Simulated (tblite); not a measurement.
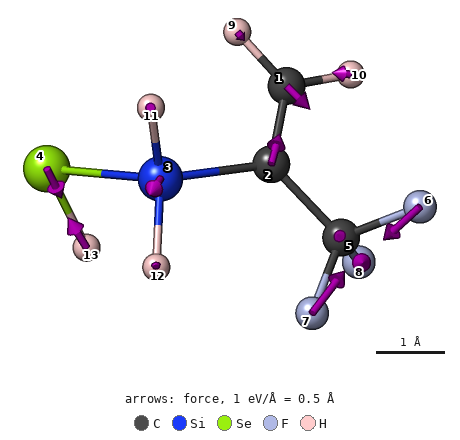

Starting geometry of C3H5F3SeSi with the computed forces as purple arrows. A ball-and-stick model, seen at a tilt.

Level of theory: GFN2-xTB geometry optimisation, gas phase in tblite. 

### Is this structure relaxed? If not, where do the atoms go?

It isn't relaxed: the largest force vector, on F7, is 1.93 eV/Å. The final displacements have little in common with the starting forces (cosine between the two patterns 0.25). F8 moves most after the best rigid fit: 1.66 Å. By element the largest moves are F 1.66 Å, H 1.26 Å, Se 0.89 Å, C 0.78 Å, Si 0.25 Å. Near-neighbour distances that change, for instance: Se4–H13 1.541 → 1.436 Å, C5–F6 1.388 → 1.348 Å, C5–F8 1.374 → 1.338 Å, C2–Si3 1.867 → 1.894 Å. Bond angles that change, for instance: Si3–C2–C5 122.2° → 111.8°, C1–C2–Si3 117.8° → 127.4°, Si3–Se4–H13 90.7° → 97.0°. Among other motions, groups turn about C2–C5 by about 65°, C2–Si3 by about 55°. After 186 geometry steps the energy has fallen by 0.415 eV. The run took 2.3 s on 1 thread of Arm Neoverse N1, on a shared host.
